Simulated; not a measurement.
# Li on Rh(111): the work function

The potential energy of an electron, averaged over planes parallel to the surface, for a clean slab of Rh(111) and one with Li on its upper face (PBE). Zero is each slab's Fermi level.

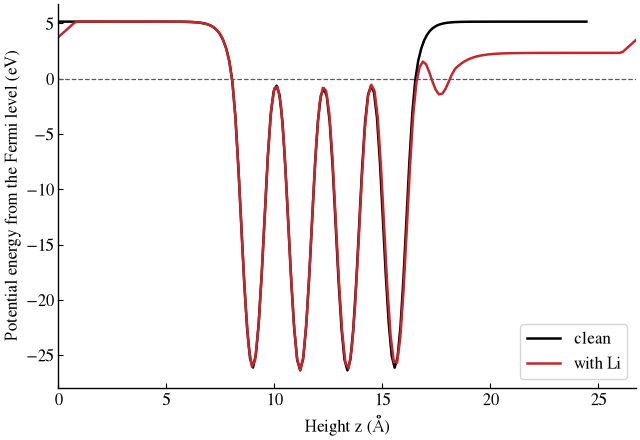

There is one Li atom to 12.5 Å² of surface. Li lowers the work function of the covered face from 5.17 to 2.34 eV; the bare lower face of the same slab stays at 5.17 eV. A drop means that the layer carries a dipole with its positive end outwards, of 0.20 e Å for each adsorbate. The slopes at the cell's edges are the counter-step of the dipole correction.

Unless a measurement is named, the values are calculated.

What the underlying runs cost (PBE, cutoff 420 eV), all on 4 threads of Arm Neoverse V1, shared host:

| run | formula | atoms | k-mesh | wall time |
| --- | --- | --- | --- | --- |
| relaxation of atoms | Rh | 4 | 12×12×1 | 9.8 s |
| relaxation of atoms and DOS | LiRh8 | 18 | 6×6×1 | 5.3 min |
